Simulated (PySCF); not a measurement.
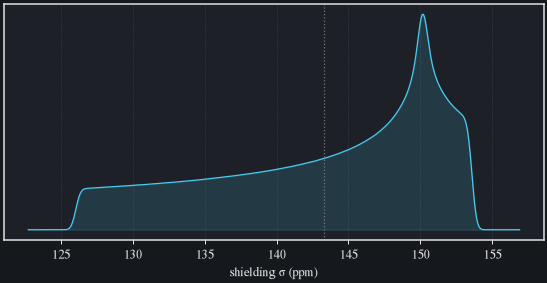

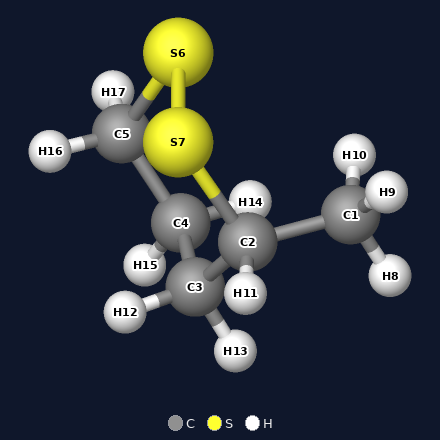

Static powder pattern (¹³C) from GIAO shielding tensors of C₅H₁₀S₂, SMILES C[C@@H]1CCCSS1, PBE0/pcSseg-1 (IEF-PCM dichloromethane) with PySCF 2.14.0, at a PBE0-D3(BJ)/def2-SVP geometry (no frequency check); absolute shielding, one fixed geometry of the isolated molecule without any motion, no dipolar terms. The dotted line is the isotropic value; skew is 3(σiso − σ22)/span.

The pattern belongs to C2. Give the principal values, span and skew.

C2: σ11, σ22, σ33 = 126, 150, 154 ppm, isotropic 143, span 28 ppm, skew −0.75.

Known limits of this run: one conformer of a flexible molecule.

Cost: the PBE0/pcSseg-1 NMR shielding run behind this (17 atoms in its input) took 25 s on one thread of Arm Neoverse V1, with a peak memory of 0.96 GiB. The host was shared with other jobs.
